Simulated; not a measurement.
## Run report: AlN2H6F, nudged elastic band

- system: AlN2H6F
- method: RKS B3LYP-D4/6-31G*

One setting was made poor on purpose. It belongs to a series of runs on one base structure; here: band between the two ends. Figures and captions count atoms from 1; the log counts them from 0 in places.

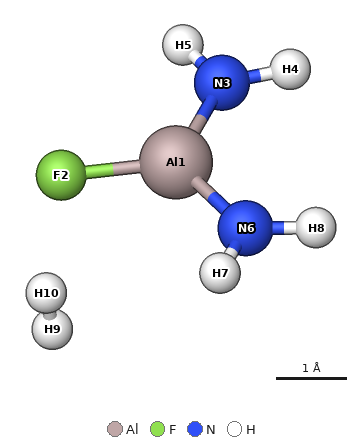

**Figure 1.** The starting structure (ball-and-stick view, seen at a tilt; atoms are numbered from 1 in the order of the input). Sticks mark near contacts.

### Summary

| quantity | value |
| --- | --- |
| outcome | converged |
| highest image above the start | 1.708 eV |
| highest image above the end | 0.008 eV |
| hardware | 1 thread of Intel Xeon (Granite Rapids), 32 GiB of memory available, shared host |
| wall time | 4.3 min |
| peak memory | 0.17 GiB |

A deliberately poor setting: straight start. Whether the highest image is a saddle point, and of what order, was not checked.

### The input
```yaml
crystal:
  periodic: [false, false, false]
  atoms:
    - { symbol: Al, position_ang: [0.021663, -0.224747, -0.191267] }
    - { symbol: F, position_ang: [0.032556, -0.151692, 1.469936] }
    - { symbol: "N", position_ang: [1.574654, -0.209515, -1.042745] }
    - { symbol: H, position_ang: [1.692301, -0.247126, -2.046361] }
    - { symbol: H, position_ang: [2.473155, -0.146694, -0.58259] }
    - { symbol: "N", position_ang: [-1.542027, -0.328401, -1.016831] }
    - { symbol: H, position_ang: [-2.433967, -0.355193, -0.540727] }
    - { symbol: H, position_ang: [-1.674242, -0.352255, -2.019128] }
    - { symbol: H, position_ang: [-0.002144, 2.918566, 1.612968] }
    - { symbol: H, position_ang: [0.003852, 2.180057, 1.697945] }
basis:
  gaussian: { orbitals: "6-31G*" }
hamiltonian:
  xc: b3lyp
  dispersion: d4
neb:
  order_check: false
  images: 5
  f_tol: 0.05
  max_iterations: 60
  initial_path: linear
  final_atoms:
    - { symbol: Al, position_ang: [0.01661013, 0.61528894, -0.31403352] }
    - { symbol: F, position_ang: [0.00855964, 0.18563926, 1.77637234] }
    - { symbol: "N", position_ang: [1.57325313, -0.03938911, -0.89731784] }
    - { symbol: H, position_ang: [1.68130507, -0.83704277, -1.50948703] }
    - { symbol: H, position_ang: [2.47828014, 0.35565028, -0.67802763] }
    - { symbol: "N", position_ang: [-1.53303779, -0.02164694, -0.93441746] }
    - { symbol: H, position_ang: [-1.65257487, -0.87086011, -1.47023765] }
    - { symbol: H, position_ang: [-2.42163996, 0.45068544, -0.82760559] }
    - { symbol: H, position_ang: [-0.00031034, 2.10495107, 0.33277077] }
    - { symbol: H, position_ang: [-0.00464415, 1.13972395, 1.86318361] }
```

Launch command:
```bash
dft run input.yaml --threads 1 --pin off --max-ram 2048MiB --backend cpu --events-out ev --progress --plain --runs-dir out
```

### Output
```
Engine: dft, x86_64-unknown-linux-gnu
Functional definition: B3LYP
  parameter a0 = 0.2
  parameter ax = 0.72
  parameter ac = 0.81
  exchange = (1 - a0 - ax)*slater_x + ax*b88_x + a0*exact_x
  correlation = (1 - ac)*vwn_rpa_c + ac*lyp_c
832 factors; integrals over basis functions are off by at most 4.5e-4 eV
mean field evaluation 1: about -12380.8421 eV, gradient 8.7e1 eV
mean field evaluation 2: about -12362.6690 eV, gradient 1.2e2 eV
mean field evaluation 4: about -12394.8634 eV, gradient 3.0e0 eV
mean field evaluation 8: about -12394.8869 eV, gradient 1.4e-2 eV
mean field -12394.88689964 eV, -455.5036920057 hartree, gradient 5.2e-5 eV, S^2 0.000000; 0 other end points of the search recorded, 0 dependent functions left out
the calculation of the forces begins
reference -12394.88716464 eV, -455.5037017443 hartree; 21, 21 occupied and 55, 55 virtual orbitals, 832 factors
832 factors; integrals over basis functions are off by at most 3.9e-4 eV
mean field evaluation 16: about -12357.8520 eV, gradient 1.2e2 eV
mean field -12393.17842905 eV, -455.4409068695 hartree, gradient 5.9e-5 eV, S^2 0.000000; 0 other end points of the search recorded, 0 dependent functions left out
[... from here on the field's lines of each further geometry are left out, up to the last ...]
NEB iter   1: max|band force component| = 3.357e0 eV/Å  barrier→ = 3.3759 eV  barrier← = 1.6764 eV  Δτ_max = 0.2000 Å  (174 SCF iters)
NEB iter   2: max|band force component| = 4.114e0 eV/Å  barrier→ = 2.1076 eV  barrier← = 0.4081 eV  Δτ_max = 0.1024 Å  (136 SCF iters)
NEB iter   3: max|band force component| = 3.270e0 eV/Å  barrier→ = 1.7768 eV  barrier← = 0.0773 eV  Δτ_max = 0.1010 Å  (136 SCF iters)
NEB iter   4: max|band force component| = 1.654e0 eV/Å  barrier→ = 1.7455 eV  barrier← = 0.0460 eV  Δτ_max = 0.2000 Å  (125 SCF iters)
NEB iter   5: max|band force component| = 1.091e0 eV/Å  barrier→ = 1.7366 eV  barrier← = 0.0371 eV  Δτ_max = 0.1994 Å  (130 SCF iters)
NEB iter   6: max|band force component| = 9.021e-1 eV/Å  barrier→ = 1.7168 eV  barrier← = 0.0173 eV  Δτ_max = 0.1989 Å  (126 SCF iters)
NEB iter   7: max|band force component| = 4.662e-1 eV/Å  barrier→ = 1.7100 eV  barrier← = 0.0105 eV  CI = image 5  Δτ_max = 0.1995 Å  (129 SCF iters)
NEB iter   8: max|band force component| = 3.274e-1 eV/Å  barrier→ = 1.7091 eV  barrier← = 0.0096 eV  CI = image 5  Δτ_max = 0.0878 Å  (123 SCF iters)
NEB iter   9: max|band force component| = 2.838e-1 eV/Å  barrier→ = 1.7071 eV  barrier← = 0.0076 eV  CI = image 5  Δτ_max = 0.2000 Å  (118 SCF iters)
NEB iter  10: max|band force component| = 3.791e-1 eV/Å  barrier→ = 1.7077 eV  barrier← = 0.0082 eV  CI = image 5  Δτ_max = 0.1009 Å  (127 SCF iters)
NEB iter  11: max|band force component| = 3.103e-1 eV/Å  barrier→ = 1.7083 eV  barrier← = 0.0088 eV  CI = image 5  Δτ_max = 0.1000 Å  (124 SCF iters)
NEB iter  12: max|band force component| = 3.342e-1 eV/Å  barrier→ = 1.7088 eV  barrier← = 0.0093 eV  CI = image 5  Δτ_max = 0.0501 Å  (127 SCF iters)
NEB iter  13: max|band force component| = 1.974e-1 eV/Å  barrier→ = 1.7086 eV  barrier← = 0.0091 eV  CI = image 5  Δτ_max = 0.0502 Å  (123 SCF iters)
NEB iter  14: max|band force component| = 1.073e-1 eV/Å  barrier→ = 1.7078 eV  barrier← = 0.0083 eV  CI = image 5  Δτ_max = 0.0501 Å  (120 SCF iters)
NEB iter  15: max|band force component| = 9.853e-2 eV/Å  barrier→ = 1.7076 eV  barrier← = 0.0081 eV  CI = image 5  Δτ_max = 0.0501 Å  (120 SCF iters)
NEB iter  16: max|band force component| = 1.398e-1 eV/Å  barrier→ = 1.7076 eV  barrier← = 0.0081 eV  CI = image 5  Δτ_max = 0.0250 Å  (119 SCF iters)
NEB iter  17: max|band force component| = 1.039e-1 eV/Å  barrier→ = 1.7077 eV  barrier← = 0.0082 eV  CI = image 5  Δτ_max = 0.0250 Å  (120 SCF iters)
NEB iter  18: max|band force component| = 1.033e-1 eV/Å  barrier→ = 1.7077 eV  barrier← = 0.0082 eV  CI = image 5  Δτ_max = 0.0250 Å  (117 SCF iters)
NEB iter  19: max|band force component| = 1.135e-1 eV/Å  barrier→ = 1.7078 eV  barrier← = 0.0083 eV  CI = image 5  Δτ_max = 0.0250 Å  (117 SCF iters)
NEB iter  20: max|band force component| = 1.106e-1 eV/Å  barrier→ = 1.7077 eV  barrier← = 0.0082 eV  CI = image 5  Δτ_max = 0.0501 Å  (118 SCF iters)
NEB iter  21: max|band force component| = 8.460e-2 eV/Å  barrier→ = 1.7077 eV  barrier← = 0.0082 eV  CI = image 5  Δτ_max = 0.0994 Å  (111 SCF iters)
NEB iter  22: max|band force component| = 9.365e-2 eV/Å  barrier→ = 1.7077 eV  barrier← = 0.0082 eV  CI = image 5  Δτ_max = 0.0990 Å  (117 SCF iters)
NEB iter  23: max|band force component| = 9.583e-2 eV/Å  barrier→ = 1.7077 eV  barrier← = 0.0082 eV  CI = image 5  Δτ_max = 0.0500 Å  (115 SCF iters)
NEB iter  24: max|band force component| = 1.003e-1 eV/Å  barrier→ = 1.7077 eV  barrier← = 0.0082 eV  CI = image 5  Δτ_max = 0.0250 Å  (111 SCF iters)
NEB iter  25: max|band force component| = 5.358e-2 eV/Å  barrier→ = 1.7077 eV  barrier← = 0.0082 eV  CI = image 5  Δτ_max = 0.0501 Å  (108 SCF iters)
NEB iter  26: max|band force component| = 5.136e-2 eV/Å  barrier→ = 1.7077 eV  barrier← = 0.0082 eV  CI = image 5  Δτ_max = 0.1002 Å  (110 SCF iters)
NEB iter  27: max|band force component| = 6.451e-2 eV/Å  barrier→ = 1.7077 eV  barrier← = 0.0082 eV  CI = image 5  Δτ_max = 0.0500 Å  (113 SCF iters)
NEB iter  28: max|band force component| = 7.146e-2 eV/Å  barrier→ = 1.7077 eV  barrier← = 0.0082 eV  CI = image 5  Δτ_max = 0.0250 Å  (108 SCF iters)
NEB iter  29: max|band force component| = 6.708e-2 eV/Å  barrier→ = 1.7077 eV  barrier← = 0.0082 eV  CI = image 5  Δτ_max = 0.0250 Å  (108 SCF iters)
NEB iter  30: max|band force component| = 5.141e-2 eV/Å  barrier→ = 1.7077 eV  barrier← = 0.0082 eV  CI = image 5  Δτ_max = 0.0250 Å  (108 SCF iters)
the calculation of the forces begins
reference -12394.71485012 eV, -455.4973693024 hartree; 21, 21 occupied and 55, 55 virtual orbitals, 832 factors
832 factors; integrals over basis functions are off by at most 4.1e-4 eV
mean field -12393.16726930 eV, -455.4404967565 hartree, gradient 2.5e-5 eV, S^2 0.000000; 1 other end points of the search recorded, 0 dependent functions left out
the calculation of the forces begins
reference -12393.16752650 eV, -455.4405062084 hartree; 21, 21 occupied and 55, 55 virtual orbitals, 832 factors
NEB iter  31: max|band force component| = 3.702e-2 eV/Å  barrier→ = 1.7077 eV  barrier← = 0.0082 eV  CI = image 5  Δτ_max = 0.0000 Å  (230 SCF iters)
```

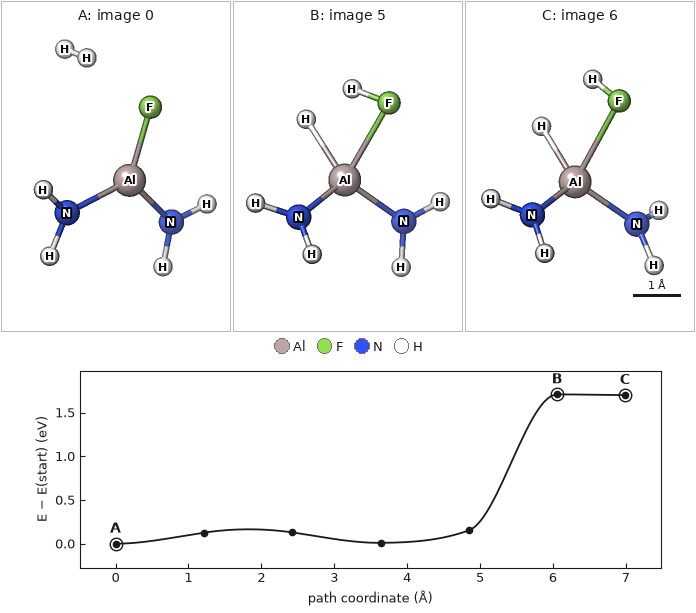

**Figure 2.** Images of the last band (counted from 0; ball-and-stick, seen at a tilt) above the energy along the path; the line is a cubic interpolation that uses the forces. The highest image is number 5, 1.708 eV above the start and 0.008 eV above the end (the climbing image); the end lies 1.699 eV above the start. The path is 6.99 Å long. The band converged in 31 iterations.

```
Total energy: -12393.40611871 eV, -455.4492743101 hartree
Atom 0 at     0.050179     0.512460    -0.258720 Å, force    -0.000147     0.000139     0.000205 eV/Å
Atom 1 at    -0.189020     0.545298     1.725024 Å, force     0.000223    -0.000329     0.000033 eV/Å
Atom 2 at     1.498867    -0.505024    -0.464424 Å, force    -0.000132     0.000046    -0.000014 eV/Å
Atom 3 at     1.760677    -0.934946    -1.341870 Å, force     0.000062    -0.000020    -0.000030 eV/Å
Atom 4 at     2.246442    -0.604834     0.209621 Å, force     0.000066    -0.000026     0.000086 eV/Å
Atom 5 at    -1.432453     0.208547    -1.194539 Å, force     0.000062    -0.000313    -0.000017 eV/Å
Atom 6 at    -1.711757    -0.687015    -1.573175 Å, force    -0.000114     0.000075    -0.000059 eV/Å
Atom 7 at    -2.128743     0.913065    -1.400027 Å, force     0.000074     0.000131     0.000039 eV/Å
Atom 8 at     0.136785     2.122916     0.214436 Å, force     0.000068     0.000046     0.000041 eV/Å
Atom 9 at    -0.085177     1.512534     1.424876 Å, force    -0.000162     0.000251    -0.000283 eV/Å
Dipole moment:     0.007242    -0.007580    -0.024794 e Å
this run last wrote the band of iteration 31 to [file]
```

### The last band as extended XYZ (Å, eV, eV/Å)
```
10
Properties=species:S:1:pos:R:3:forces:R:3 image=0 energy=-12395.11357
Al    0.0217   -0.2247   -0.1913   -0.0004   0.0008  -0.0003
F     0.0326   -0.1517    1.4699    0.0005  -0.0001   0.0025
N     1.5747   -0.2095   -1.0427    0.0000   0.0002   0.0020
H     1.6923   -0.2471   -2.0464    0.0006   0.0008  -0.0037
H     2.4732   -0.1467   -0.5826   -0.0004  -0.0013   0.0002
N    -1.5420   -0.3284   -1.0168    0.0020  -0.0001  -0.0002
H    -2.4340   -0.3552   -0.5407   -0.0010   0.0011  -0.0001
H    -1.6742   -0.3523   -2.0191   -0.0008  -0.0012  -0.0004
H    -0.0021    2.9186    1.6130   -0.0009   0.0071  -0.0008
H     0.0039    2.1801    1.6979    0.0004  -0.0073   0.0008
10
Properties=species:S:1:pos:R:3:forces:R:3 image=1 energy=-12394.98716
Al    0.0578   -0.2387   -0.1611    0.0012   0.0278  -0.0094
F     0.0789   -0.1452    1.5007   -0.0081  -0.0420   0.0031
N     1.6295   -0.3723   -0.9608    0.0007   0.0131  -0.0006
H     1.7417   -0.5559   -1.9492   -0.0009  -0.0019   0.0012
H     2.5263   -0.3486   -0.4935    0.0003   0.0314  -0.0023
N    -1.4686   -0.2485   -1.0841    0.0115  -0.0295   0.0157
H    -2.2782   -0.7739   -0.7801   -0.0584   0.0297   0.0847
H    -1.7766    0.5318   -1.6499    0.0469  -0.0067  -0.0991
H    -0.2182    2.9754    1.3665    0.0049  -0.0117   0.0018
H    -0.1469    2.2588    1.5529    0.0018  -0.0101   0.0049
10
Properties=species:S:1:pos:R:3:forces:R:3 image=2 energy=-12394.98443
Al    0.0457   -0.1962   -0.1347   -0.0058   0.0111  -0.0110
F     0.0485    0.1481    1.4943    0.0067   0.0253  -0.0009
N     1.6080   -0.6072   -0.8541   -0.0040  -0.0180  -0.0094
H     1.7556   -0.6961   -1.8510    0.0013   0.0009   0.0014
H     2.4802   -0.7003   -0.3504   -0.0070  -0.0304   0.0124
N    -1.4450   -0.1214   -1.1114    0.0394   0.0045   0.0220
H    -1.9127   -0.9453   -1.4663    0.0387  -0.0280  -0.0952
H    -2.1204    0.6252   -1.0123   -0.0658   0.0126   0.0913
H    -0.1849    3.1470    1.2201   -0.0026   0.0102  -0.0051
H    -0.1293    2.4291    1.4069   -0.0008   0.0118  -0.0055
10
Properties=species:S:1:pos:R:3:forces:R:3 image=3 energy=-12395.10377
Al    0.0547   -0.1893   -0.0101    0.0068   0.0015  -0.0001
F     0.0144    0.1835    1.6100   -0.0014   0.0007  -0.0043
N     1.5933   -0.7161   -0.7132   -0.0074  -0.0023  -0.0112
H     1.7492   -0.8998   -1.6955    0.0043  -0.0027   0.0005
H     2.4457   -0.8557   -0.1871   -0.0031   0.0018   0.0074
N    -1.4417   -0.0450   -0.9456    0.0029  -0.0065  -0.0003
H    -1.5554   -0.3049   -1.9159    0.0010  -0.0037  -0.0086
H    -2.3023    0.3384   -0.5781   -0.0111  -0.0083   0.0046
H    -0.2636    3.0805    0.6688    0.0133   0.0123   0.0109
H    -0.1486    2.4915    1.1079   -0.0052   0.0073   0.0012
10
Properties=species:S:1:pos:R:3:forces:R:3 image=4 energy=-12394.96104
Al   -0.0526   -0.0083    0.0389   -0.0310  -0.1699   0.0962
F    -0.2033    0.1732    1.6938   -0.0387  -0.1141  -0.0123
N     1.5388   -0.5264   -0.5371    0.0075  -0.0253   0.0042
H     1.7828   -0.6951   -1.5035    0.0138   0.0536  -0.0172
H     2.3290   -0.7020    0.0690    0.0086  -0.0577  -0.0014
N    -1.4365    0.1299   -1.0708    0.0128  -0.0090   0.0136
H    -1.6640   -0.6046   -1.7289    0.0266   0.0446  -0.0797
H    -2.2292    0.7491   -0.9649   -0.0057  -0.0291   0.0992
H     0.0794    2.4504    0.3394   -0.0052   0.1068   0.0372
H     0.0014    2.1170    1.0055    0.0114   0.2001  -0.1398
10
Properties=species:S:1:pos:R:3:forces:R:3 image=5 energy=-12393.40586
Al    0.0502    0.5125   -0.2587   -0.0001   0.0001   0.0002
F    -0.1890    0.5453    1.7250    0.0002  -0.0003   0.0000
N     1.4989   -0.5050   -0.4644   -0.0001   0.0000   0.0000
H     1.7607   -0.9349   -1.3419    0.0001   0.0000   0.0000
H     2.2464   -0.6048    0.2096    0.0001   0.0000   0.0001
N    -1.4325    0.2085   -1.1945    0.0001  -0.0003   0.0000
H    -1.7118   -0.6870   -1.5732   -0.0001   0.0001  -0.0001
H    -2.1287    0.9131   -1.4000    0.0001   0.0001   0.0000
H     0.1368    2.1229    0.2144    0.0001   0.0000   0.0000
H    -0.0852    1.5125    1.4249   -0.0002   0.0003  -0.0003
10
Properties=species:S:1:pos:R:3:forces:R:3 image=6 energy=-12393.41407
Al    0.0861    0.6090   -0.2980   -0.0058  -0.0029   0.0040
F    -0.2107    0.1258    1.7594    0.0140   0.0279  -0.0120
N     1.5170   -0.3470   -0.7781   -0.0147   0.0194   0.0100
H     1.5112   -1.1296   -1.4186    0.0013  -0.0060  -0.0058
H     2.4602   -0.1633   -0.4622   -0.0033  -0.0019  -0.0006
N    -1.4974    0.3407   -1.0807    0.0040   0.0189   0.0107
H    -1.7426   -0.4456   -1.6673   -0.0059  -0.0080  -0.0064
H    -2.2719    0.9897   -1.0266    0.0184  -0.0129  -0.0007
H     0.3237    2.0463    0.4200    0.0041  -0.0147  -0.0040
H    -0.0298    1.0571    1.8933   -0.0121  -0.0198   0.0048
```
